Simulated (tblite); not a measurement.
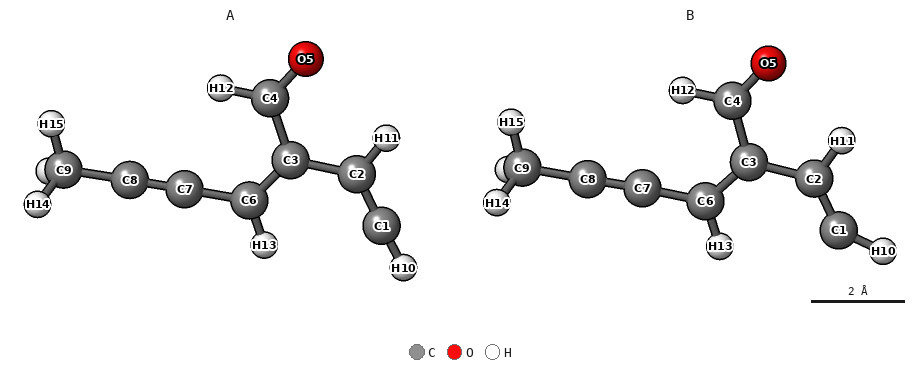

Two geometries of C₈H₇O (multiplicity 2), drawn at one scale. One is the start of a relaxation, the other its converged end. Style: ball-and-stick. Shown from a free direction.

The calculation used tblite 0.8.0, GFN2-xTB geometry optimisation, gas phase. 

> Which one is relaxed?

Structure B is the relaxed one. After 65 geometry steps the energy has fallen by 23.8 kJ/mol. The atom that moves furthest after the best rigid fit is an H atom (0.59 Å). Largest moves by element: H 0.59 Å, C 0.13 Å, O 0.12 Å. Some distances before and after: C–C 1.500 → 1.461 Å, C–C 1.429 → 1.396 Å, C–O 1.231 → 1.208 Å, C–C 1.338 → 1.358 Å. Among the angles between lasting bonds that change: C–C–H 177.9° → 138.5°, C–C–H 117.0° → 111.3°, C–C–H 119.0° → 122.4°. Cost: 1.2 s on 1 thread of Intel(R) Xeon(R) Processor @ 2.50GHz, on a shared host.
